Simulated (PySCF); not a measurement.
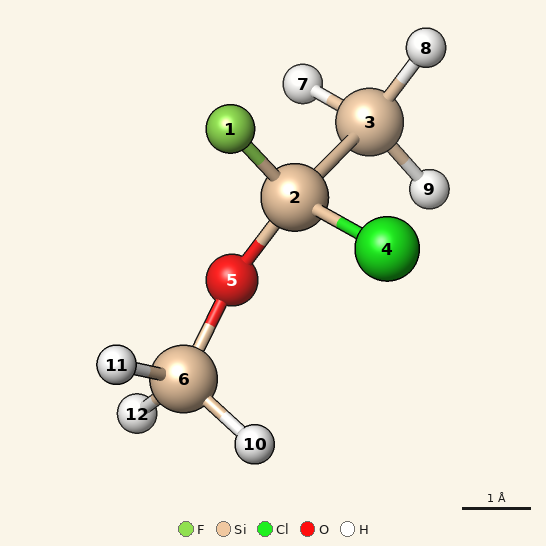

Orthographic view with a scale bar. The geometry was computed by an optimisation with PBE0-D3(BJ)/def2-SVP. No frequency run is at hand to confirm it as a minimum.

Reconstruct the coordinates (Å) as seen: x to the right, y up, z towards the viewer, origin at the mean of the atomic positions.

```xyz
12
ClFH6OSi3
F   -0.74   1.66   1.39
Si   0.21   0.65   0.56
Si   1.32   1.76  -1.16
Cl   1.57  -0.11   1.91
O   -0.71  -0.57  -0.01
Si  -1.43  -2.03   0.39
H    0.33   2.33  -2.13
H    2.15   2.86  -0.58
H    2.20   0.77  -1.85
H   -0.38  -2.99   0.83
H   -2.41  -1.82   1.49
H   -2.11  -2.53  -0.83
```

The PBE0-D3(BJ)/def2-SVP geometry optimisation behind this (12 atoms in its input) took 4.1 min of wall time on one thread (processor not recorded).
